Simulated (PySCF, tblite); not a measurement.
# C₄H₃FSe: bond homolysis, part 2 of 3

tblite 0.8.0 and PySCF 2.14.0. Atoms count from 0. Earlier steps stand in the parts before.

### 10 Optimising the geometry with GFN2-xTB

This step treats C₄H₂FSe radical, labelled `Fc1c[c][se]c1` (the label fixes atoms and charge, not where charge and spin sit).

Job settings and geometry (Å):

```
{"job": {"kind": "relax", "xc": "GFN2-xTB", "basis": "xTB"}, "charge": 0, "multiplicity": 2}
F     -1.644900    -1.526500    -0.047800
C     -0.795900    -0.512100    -0.049100
C      0.633900    -0.787200     0.041000
C      1.372400     0.368800     0.023500
Se     0.330000     1.883300    -0.021600
C     -1.170400     0.788000    -0.079600
H      1.022900    -1.785500     0.065700
H     -2.164100     1.184000    -0.115700
```

The log of the run:

```text
step      E/eV     max force
  0    -472.07773    1.978
  1    -472.12807    1.159
  2    -472.14166    0.321
  3    -472.14706    0.195
  4    -472.15009    0.166
  5    -472.15115    0.082
  6    -472.15147    0.053
  7    -472.15163    0.046
  8    -472.15178    0.044
  9    -472.15190    0.033
 10    -472.15197    0.022
 11    -472.15201    0.017
 12    -472.15203    0.015
 13    -472.15204    0.012
 14    -472.15205    0.008
```

The steps of the relaxation:

```tsv
step	energy from step 0 (eV)	largest force (eV/Å)
0	0.0000	1.9777
1	-0.0503	1.1594
2	-0.0639	0.3214
3	-0.0693	0.1947
4	-0.0724	0.1658
5	-0.0734	0.0816
6	-0.0737	0.0532
7	-0.0739	0.0457
8	-0.0740	0.0436
9	-0.0742	0.0326
10	-0.0742	0.0217
11	-0.0743	0.0175
12	-0.0743	0.0154
13	-0.0743	0.0120
14	-0.0743	0.0082
```

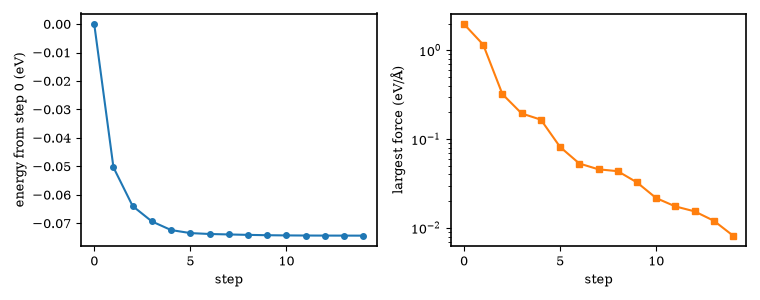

Energy and force, step by step.

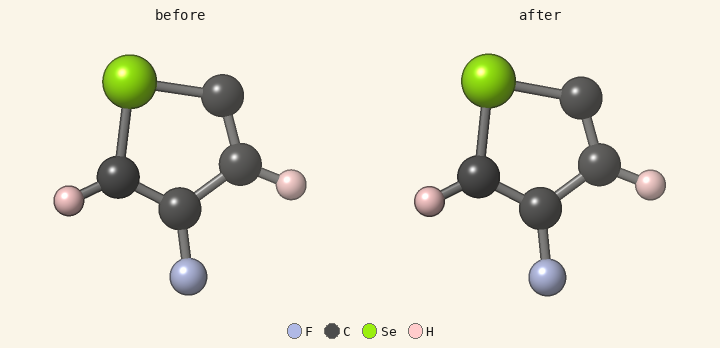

The geometry before (left) and after (right).

Close pairs (by a distance rule), those that changed most:

```tsv
bond	before (Å)	after (Å)	change (Å)
C2–C3	1.372	1.339	-0.033
C1–C2	1.459	1.428	-0.031
F0–C1	1.323	1.341	+0.018
C5–H7	1.070	1.074	+0.004
C1–C5	1.353	1.357	+0.003
Se4–C5	1.859	1.862	+0.003
C2–H6	1.072	1.074	+0.002
C3–Se4	1.839	1.840	+0.000
```

The final coordinates are the input of the step that follows.

### 11 Vibrational analysis with GFN2-xTB

Job settings and geometry (Å):

```
{"job": {"kind": "ir", "xc": "GFN2-xTB", "basis": "xTB"}, "charge": 0, "multiplicity": 2}
F     -1.658509    -1.524397    -0.053189
C     -0.773861    -0.516573    -0.033709
C      0.627959    -0.782725     0.028091
C      1.328176     0.358567     0.034418
Se     0.338223     1.907583    -0.031793
C     -1.148233     0.787008    -0.070975
H      1.022848    -1.781049     0.062906
H     -2.152679     1.164421    -0.119376
```

The log of the run:

```text
mode    cm-1     km/mol
  1     229.5      2.90
  2     257.9      4.10
  3     341.4      4.06
  4     384.0     11.32
  5     494.0      0.26
  6     550.4     14.82
  7     694.2     12.28
  8     707.6     25.17
  9     730.0     21.21
 10     784.5     29.63
 11     945.4     29.23
 12    1060.8     74.09
 13    1095.6      6.07
 14    1303.9    156.47
 15    1459.2      8.37
 16    1561.1     81.11
 17    3133.3      1.65
 18    3139.7      0.05
ZPE 112.883  H(298)-E 129.717  G(298)-E 32.237 kJ/mol  S 326.95 J/(mol K)
```

The strongest bands and the atoms that carry them (share of the mass-weighted mode):

```tsv
cm⁻¹	km/mol	atoms
550	14.8	C2 29 %, C3 28 %, F0 19 %
708	25.2	H7 86 %, C5 12 %
730	21.2	C5 62 %, H7 16 %, C3 13 %
784	29.6	H6 73 %, C2 22 %
945	29.2	C2 38 %, C5 23 %, F0 14 %
1061	74.1	H7 55 %, C5 14 %, H6 11 %
1304	156.5	C1 61 %, C2 24 %
1561	81.1	C1 38 %, C5 22 %, C2 20 %, C3 17 %
```

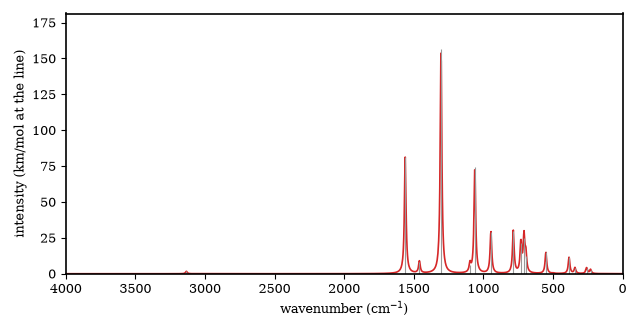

The infrared spectrum from these modes, unscaled. Lines are broadened to a width of 14 cm⁻¹ (Lorentzian).

### 12 Optimising the geometry at PBE0-D3(BJ)/def2-SVP

This step treats C4H2FSe radical, labelled `Fc1c[c][se]c1` (the label fixes atoms and charge, not where charge and spin sit).

The job, as its differences from that of step 11:

```diff
@@ -1,2 +1,2 @@
-{"job": {"kind": "ir", "xc": "GFN2-xTB", "basis": "xTB"}, "charge": 0, "multiplicity": 2}
+{"job": {"xc": "PBE0", "basis": "def2-SVP", "d3": "d3bj", "grid": 1, "kind": "geom"}, "charge": 0, "multiplicity": 2}
 F     -1.658509    -1.524397    -0.053189
```

The log of the run:

```text
step   0  E = -2653.86773199  max force = 0.011548
step   1  E = -2653.86854327  max force = 0.001663
step   2  E = -2653.86855713  max force = 0.000366
optimisation converged
```

Wall time 30 s (1 thread of Intel Xeon Platinum 8375C at 2.90GHz, shared host).

The steps of the relaxation:

```tsv
step	energy from step 0 (eV)	largest force component (eV/Å)
0	0.0000	0.5938
1	-0.0221	0.0855
2	-0.0225	0.0188
```

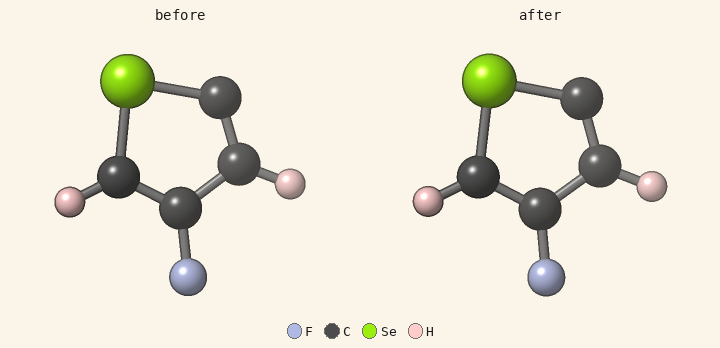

The geometry before (left) and after (right).

Close pairs (by a distance rule), those that changed most:

```tsv
bond	before (Å)	after (Å)	change (Å)
C2–H6	1.074	1.091	+0.017
C5–H7	1.074	1.089	+0.015
F0–C1	1.341	1.327	-0.014
C2–C3	1.339	1.352	+0.013
C1–C2	1.428	1.437	+0.009
Se4–C5	1.862	1.870	+0.008
C1–C5	1.357	1.363	+0.006
C3–Se4	1.840	1.840	+0.001
```

The end geometry stands in the next job.

```tsv
at the end point	value
point group (found at 0.08 Å tolerance)	Cs
rotational constants (GHz, main isotopes)	7.108, 1.649, 1.339
dipole moment (D)	0.76
⟨S²⟩	0.767
```

### 13 Single point (C₄H₂FSe radical, Fc1c[c][se]c1): M06-2X/def2-TZVP

Geometry: PBE0-D3(BJ)/def2-SVP.

Job settings and geometry (Å):

```
{"job": {"kind": "sp", "xc": "M06-2X", "basis": "def2-TZVP", "grid": 3}, "charge": 0, "multiplicity": 2}
F     -1.676959    -1.493296    -0.077729
C     -0.785585    -0.510373    -0.044219
C      0.618551    -0.805693     0.039009
C      1.337729     0.338314     0.066072
Se     0.369981     1.901507    -0.012852
C     -1.142760     0.804420    -0.082310
H      1.014079    -1.822264     0.074519
H     -2.153138     1.205899    -0.143656
```

The log of the run:

```text
coarse grid: 38296 points
cycle   1  E = -2654.8759184281  dE =  4.036e-01  |g| = 3.476e-01  |ddm| = 2.030e+00
cycle   2  E = -2654.8914037456  dE = -1.549e-02  |g| = 3.435e-01  |ddm| = 4.854e-01
cycle   3  E = -2654.9267561609  dE = -3.535e-02  |g| = 5.300e-02  |ddm| = 2.264e-01
cycle   4  E = -2654.9282946284  dE = -1.538e-03  |g| = 2.668e-02  |ddm| = 6.787e-02
cycle   5  E = -2654.9287920229  dE = -4.974e-04  |g| = 1.279e-02  |ddm| = 3.302e-02
cycle   6  E = -2654.9289580420  dE = -1.660e-04  |g| = 6.324e-03  |ddm| = 2.054e-02
cycle   7  E = -2654.9290076307  dE = -4.959e-05  |g| = 2.993e-03  |ddm| = 1.065e-02
cycle   8  E = -2654.9290220294  dE = -1.440e-05  |g| = 1.316e-03  |ddm| = 5.658e-03
cycle   9  E = -2654.9290274342  dE = -5.405e-06  |g| = 7.356e-04  |ddm| = 3.940e-03
final grid: 110776 points
cycle  10  E = -2654.9290456562  dE = -8.140e-06  |g| = 1.093e-03  |ddm| = 1.370e-02
cycle  11  E = -2654.9290462260  dE = -5.698e-07  |g| = 1.033e-03  |ddm| = 2.058e-03
cycle  12  E = -2654.9290466348  dE = -4.087e-07  |g| = 2.675e-04  |ddm| = 7.676e-04
cycle  13  E = -2654.9290468192  dE = -1.844e-07  |g| = 1.746e-04  |ddm| = 6.601e-04
cycle  14  E = -2654.9290468925  dE = -7.328e-08  |g| = 1.117e-04  |ddm| = 4.127e-04
cycle  15  E = -2654.9290469330  dE = -4.047e-08  |g| = 5.266e-05  |ddm| = 4.142e-04
cycle  16  E = -2654.9290469391  dE = -6.116e-09  |g| = 1.747e-05  |ddm| = 1.927e-04
converged SCF energy = -2654.9290469391
```

Wall time 55 s (1 thread of Intel Xeon Platinum 8375C at 2.90GHz, shared host); peak memory 0.76 GiB.

### 14 Relaxing the molecule with GFN2-xTB

This step treats C₄H₃Se radical, labelled `[c]1cc[se]c1` (the label fixes atoms and charge, not where charge and spin sit).

Job settings and geometry (Å):

```
{"job": {"kind": "relax", "xc": "GFN2-xTB", "basis": "xTB"}, "charge": 0, "multiplicity": 2}
C     -0.768900    -0.526900    -0.031300
C      0.605700    -0.771000     0.014700
C      1.392400     0.346600     0.047300
Se     0.330800     1.901800    -0.053500
C     -1.162600     0.785900    -0.059400
H      1.011500    -1.793100     0.067900
H      2.461600     0.425400     0.075100
H     -2.164100     1.184000    -0.115700
```

The log of the run:

```text
step      E/eV     max force
  0    -357.10046    2.346
  1    -357.18685    1.082
  2    -357.20656    0.340
  3    -357.21222    0.189
  4    -357.21473    0.101
  5    -357.21552    0.081
  6    -357.21595    0.059
  7    -357.21631    0.047
  8    -357.21658    0.056
  9    -357.21674    0.037
 10    -357.21681    0.019
 11    -357.21684    0.018
 12    -357.21687    0.011
 13    -357.21688    0.011
 14    -357.21689    0.009
```

Along the way:

```tsv
step	energy from step 0 (eV)	largest force (eV/Å)
0	0.0000	2.3462
1	-0.0864	1.0823
2	-0.1061	0.3397
3	-0.1118	0.1891
4	-0.1143	0.1007
5	-0.1151	0.0814
6	-0.1155	0.0592
7	-0.1159	0.0469
8	-0.1161	0.0563
9	-0.1163	0.0372
10	-0.1164	0.0192
11	-0.1164	0.0179
12	-0.1164	0.0112
13	-0.1164	0.0114
14	-0.1164	0.0088
```

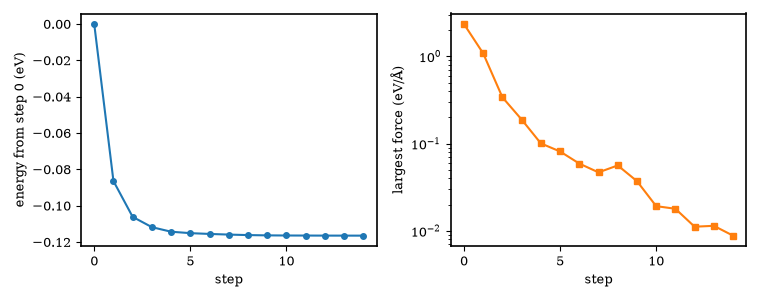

Energy and force, step by step.

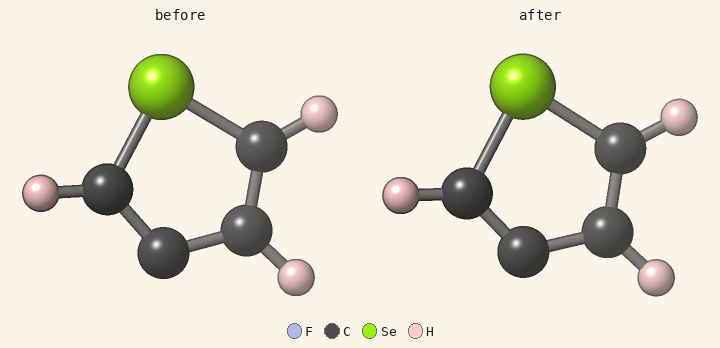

Before and after, at one scale.

Close pairs (by a distance rule), those that changed most:

```tsv
bond	before (Å)	after (Å)	change (Å)
Se3–C4	1.864	1.939	+0.075
C0–C4	1.371	1.312	-0.059
C1–H5	1.101	1.075	-0.026
C2–Se3	1.886	1.867	-0.019
C4–H7	1.079	1.071	-0.008
C1–C2	1.367	1.359	-0.008
C0–C1	1.397	1.402	+0.006
C2–H6	1.072	1.076	+0.004
```

The next job starts from the end point, and lists it.

### 15 Harmonic vibrations with GFN2-xTB

Job settings and geometry (Å):

```
{"job": {"kind": "ir", "xc": "GFN2-xTB", "basis": "xTB"}, "charge": 0, "multiplicity": 2}
C     -0.754618    -0.487108    -0.028077
C      0.615969    -0.778910     0.028887
C      1.372229     0.350690     0.032525
Se     0.361635     1.918932    -0.040656
C     -1.186284     0.750863    -0.071884
H      1.019408    -1.775005     0.066124
H      2.446766     0.399282     0.073479
H     -2.168849     1.174040    -0.115365
```

The log of the run:

```text
mode    cm-1     km/mol
  1     331.2      0.27
  2     386.3      2.78
  3     476.5      1.46
  4     504.2     10.63
  5     644.0     31.59
  6     689.8     11.85
  7     711.1     23.08
  8     755.6      1.99
  9     817.8      3.12
 10     998.6      1.79
 11    1055.5      2.48
 12    1101.3     16.47
 13    1269.6     32.26
 14    1422.4     15.30
 15    1573.9     32.75
 16    3095.8      8.62
 17    3123.8     15.08
 18    3155.1      2.41
ZPE 132.262  H(298)-E 146.933  G(298)-E 55.526 kJ/mol  S 306.58 J/(mol K)
```

Which atoms move in the most intense modes:

```tsv
cm⁻¹	km/mol	atoms
644	31.6	C2 43 %, C0 20 %, C4 16 %
690	11.8	H7 80 %, C4 12 %
711	23.1	H6 71 %, H5 10 %
1101	16.5	H5 54 %, C0 16 %
1270	32.3	C1 33 %, C0 17 %, H5 17 %, C2 13 %
1422	15.3	C1 52 %, C2 40 %
1574	32.8	C0 56 %, C4 33 %
3124	15.1	H5 89 %
```

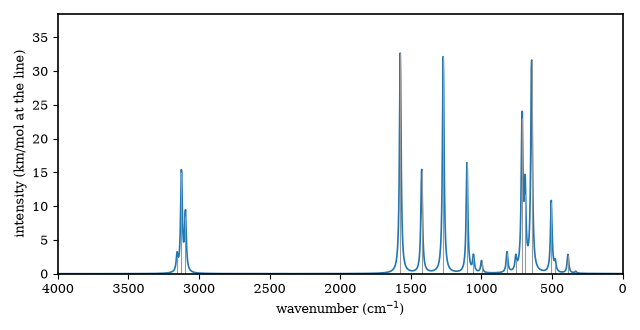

The infrared spectrum from these modes, unscaled. Lines are broadened to a width of 14 cm⁻¹ (Lorentzian).

### 16 Optimising the geometry at PBE0-D3(BJ)/def2-SVP

This step treats C4H3Se radical, labelled `[c]1cc[se]c1` (the label fixes atoms and charge, not where charge and spin sit).

The job, as its differences from that of step 15:

```diff
@@ -1,2 +1,2 @@
-{"job": {"kind": "ir", "xc": "GFN2-xTB", "basis": "xTB"}, "charge": 0, "multiplicity": 2}
+{"job": {"xc": "PBE0", "basis": "def2-SVP", "d3": "d3bj", "grid": 1, "kind": "geom"}, "charge": 0, "multiplicity": 2}
 C     -0.754618    -0.487108    -0.028077
```

The log of the run:

```text
step   0  E = -2554.80528976  max force = 0.034839
step   1  E = -2554.79870044  max force = 0.029449
step   2  E = -2554.80616710  max force = 0.016120
step   3  E = -2554.80805452  max force = 0.003526
step   4  E = -2554.80813690  max force = 0.000803
step   5  E = -2554.80814178  max force = 0.000501
step   6  E = -2554.80814252  max force = 0.000077
optimisation converged
```

Run time: 56 s. Hardware: 1 thread of Intel Xeon Platinum 8375C at 2.90GHz, shared host.

Along the way: (the energy doesn't fall at every step)

```tsv
step	energy from step 0 (eV)	largest force component (eV/Å)
0	0.0000	1.7915
1	0.1793	1.5143
2	-0.0239	0.8289
3	-0.0752	0.1813
4	-0.0775	0.0413
5	-0.0776	0.0258
6	-0.0776	0.0040
```

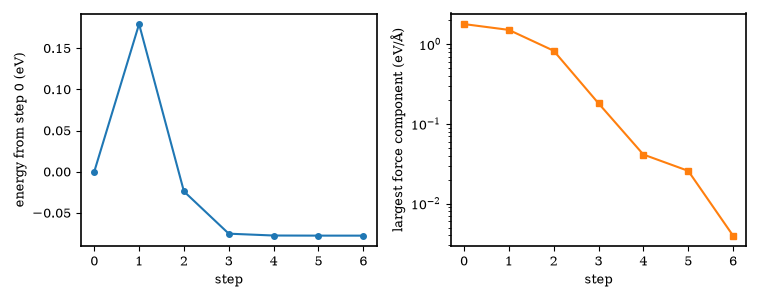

Energy and force, step by step.

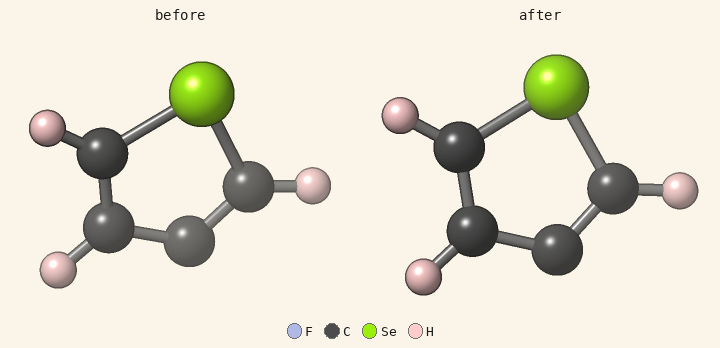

Before and after, at one scale.

Distances of close pairs at the start and the end, largest changes first:

```tsv
bond	before (Å)	after (Å)	change (Å)
Se3–C4	1.939	1.880	-0.060
C0–C4	1.312	1.345	+0.033
C4–H7	1.071	1.089	+0.018
C1–H5	1.075	1.091	+0.016
C2–H6	1.076	1.090	+0.014
C0–C1	1.402	1.416	+0.013
C1–C2	1.359	1.369	+0.010
C2–Se3	1.867	1.858	-0.009
```

The final coordinates are the input of the step that follows.

```tsv
at the end point	value
point group (found at 0.08 Å tolerance)	Cs
rotational constants (GHz, main isotopes)	7.755, 3.595, 2.456
dipole moment (D)	0.70
⟨S²⟩	0.762
```

### 17 Single point (C4H3Se radical): M06-2X/def2-TZVP

Geometry: PBE0-D3(BJ)/def2-SVP.

Job settings and geometry (Å):

```
{"job": {"kind": "sp", "xc": "M06-2X", "basis": "def2-TZVP", "grid": 3}, "charge": 0, "multiplicity": 2}
C     -0.662408    -0.414553    -0.548147
C      0.670860    -0.746684    -0.206917
C      1.303927     0.295527     0.416120
Se     0.203006     1.780654     0.600555
C     -1.155063     0.801254    -0.253428
H      1.145043    -1.708375    -0.409796
H      2.329736     0.317472     0.785463
H     -2.138564     1.232606    -0.433670
```

The log of the run:

```text
coarse grid: 35472 points
cycle   1  E = -2555.6581792992  dE =  1.266e-01  |g| = 2.125e-01  |ddm| = 1.817e+00
cycle   2  E = -2555.6747553820  dE = -1.658e-02  |g| = 1.571e-01  |ddm| = 3.167e-01
cycle   3  E = -2555.6829733088  dE = -8.218e-03  |g| = 5.693e-02  |ddm| = 1.540e-01
cycle   4  E = -2555.6851924912  dE = -2.219e-03  |g| = 2.505e-02  |ddm| = 6.987e-02
cycle   5  E = -2555.6857473922  dE = -5.549e-04  |g| = 9.219e-03  |ddm| = 3.641e-02
cycle   6  E = -2555.6858705899  dE = -1.232e-04  |g| = 5.048e-03  |ddm| = 1.841e-02
cycle   7  E = -2555.6859038012  dE = -3.321e-05  |g| = 1.656e-03  |ddm| = 1.032e-02
cycle   8  E = -2555.6859089578  dE = -5.157e-06  |g| = 8.254e-04  |ddm| = 3.802e-03
final grid: 106320 points
cycle   9  E = -2555.6858956577  dE = -8.387e-06  |g| = 1.138e-03  |ddm| = 1.395e-02
cycle  10  E = -2555.6858960141  dE = -3.564e-07  |g| = 1.339e-03  |ddm| = 2.262e-03
cycle  11  E = -2555.6858970613  dE = -1.047e-06  |g| = 3.280e-04  |ddm| = 1.079e-03
cycle  12  E = -2555.6858972714  dE = -2.102e-07  |g| = 2.387e-04  |ddm| = 6.364e-04
cycle  13  E = -2555.6858974044  dE = -1.329e-07  |g| = 1.124e-04  |ddm| = 5.673e-04
cycle  14  E = -2555.6858974555  dE = -5.110e-08  |g| = 4.964e-05  |ddm| = 4.665e-04
cycle  15  E = -2555.6858974628  dE = -7.284e-09  |g| = 1.784e-05  |ddm| = 2.196e-04
converged SCF energy = -2555.6858974628
```

Run time: 44 s. Hardware: 1 thread of Intel Xeon Platinum 8375C at 2.90GHz, shared host; peak memory 0.74 GiB.

### 18 Relaxing the molecule with GFN2-xTB

This step treats C4H2FSe radical, labelled `Fc1[c]c[se]c1` (the label fixes atoms and charge, not where charge and spin sit).

Job settings and geometry (Å):

```
{"job": {"kind": "relax", "xc": "GFN2-xTB", "basis": "xTB"}, "charge": 0, "multiplicity": 2}
F     -1.644900    -1.526500    -0.047800
C     -0.795900    -0.512100    -0.049100
C      0.633900    -0.787200     0.041000
C      1.372400     0.368800     0.023500
Se     0.330000     1.883300    -0.021600
C     -1.170400     0.788000    -0.079600
H      2.461600     0.425400     0.075100
H     -2.164100     1.184000    -0.115700
```

The log of the run:

```text
step      E/eV     max force
  0    -471.94906    3.195
  1    -472.12256    1.051
  2    -472.14453    0.482
  3    -472.15268    0.298
  4    -472.15785    0.144
  5    -472.15889    0.087
  6    -472.15943    0.062
  7    -472.15988    0.087
  8    -472.16025    0.079
  9    -472.16045    0.045
 10    -472.16054    0.022
 11    -472.16060    0.024
 12    -472.16063    0.016
 13    -472.16064    0.010
 14    -472.16064    0.008
```

Along the way:

```tsv
step	energy from step 0 (eV)	largest force (eV/Å)
0	0.0000	3.1948
1	-0.1735	1.0510
2	-0.1955	0.4816
3	-0.2036	0.2981
4	-0.2088	0.1442
5	-0.2098	0.0868
6	-0.2104	0.0617
7	-0.2108	0.0865
8	-0.2112	0.0791
9	-0.2114	0.0453
10	-0.2115	0.0220
11	-0.2115	0.0244
12	-0.2116	0.0157
13	-0.2116	0.0102
14	-0.2116	0.0083
```

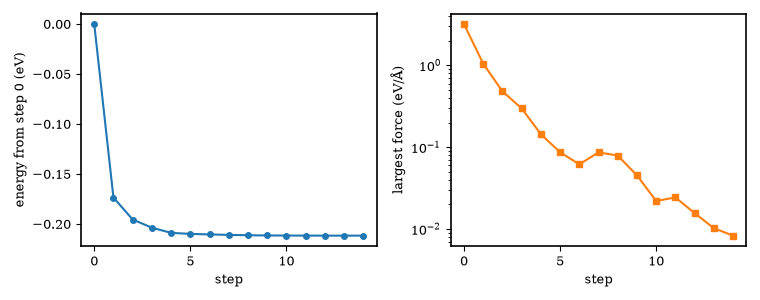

Energy and force, step by step.

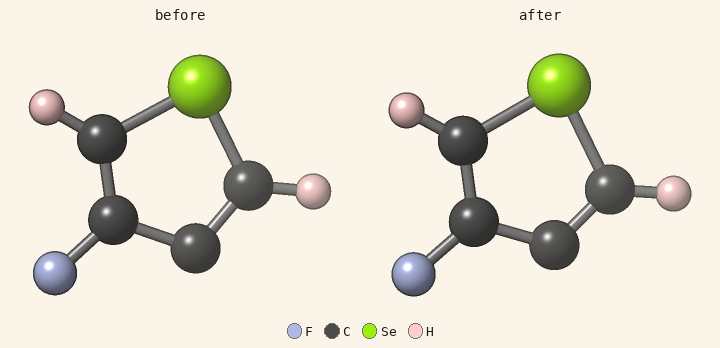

Before and after, at one scale.

Close pairs (by a distance rule), those that changed most:

```tsv
bond	before (Å)	after (Å)	change (Å)
C3–Se4	1.839	1.930	+0.090
C2–C3	1.372	1.313	-0.059
C1–C2	1.459	1.406	-0.052
C3–H6	1.092	1.071	-0.021
F0–C1	1.323	1.336	+0.014
C1–C5	1.353	1.361	+0.007
C5–H7	1.070	1.075	+0.005
Se4–C5	1.859	1.860	+0.001
```

The final coordinates are the input of the step that follows.

[end of part 2 of 3]
